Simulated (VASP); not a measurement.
# Bands of 1T-SnS₂ bilayer along high-symmetry lines

1T-SnS₂ bilayer, a = 3.651 Å in the plane. The plot shows bands calculated in VASP with the r²SCAN functional (a plane-wave cutoff of 350 eV and 9 × 9 × 1 k-points). Dots are the computed points. Zero is the top of the valence band.

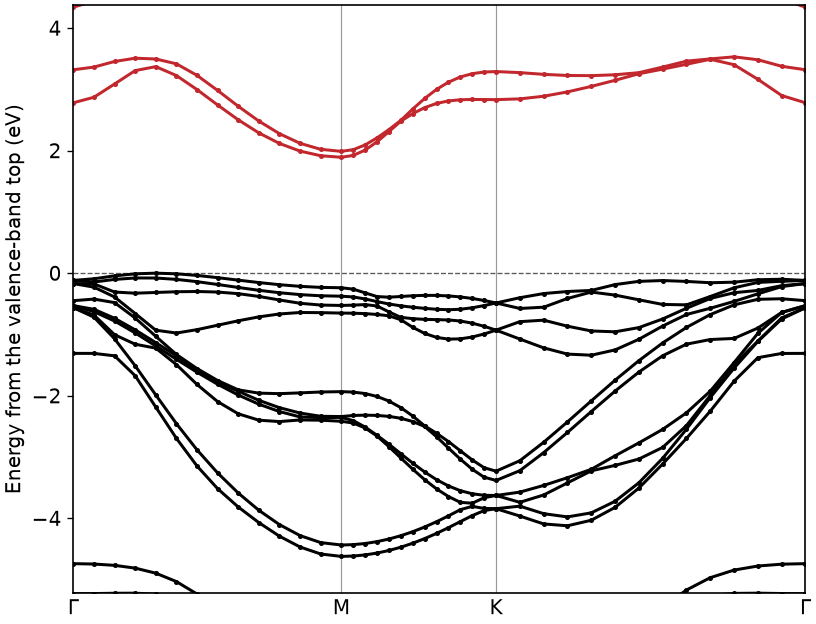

## Read from the plot

1. Where on the path is the highest filled state?
2. Where is the bottom of the conduction band?
3. Is the gap on this path direct, and how large is it?

## Answers

1. Between Γ and M (about 31 % of the way from Γ).
2. At M.
3. Indirect, 1.89 eV; the smallest vertical gap is 2.13 eV.

Spin–orbit coupling is left out.

The run (VASP, SCF and bands, r2SCAN+rVV10, SnS2, 6 atoms, k-mesh 9×9×1, cutoff 350 eV) took 81 s on 4 MPI ranks of Intel Xeon 6975P-C (Granite Rapids), shared host.
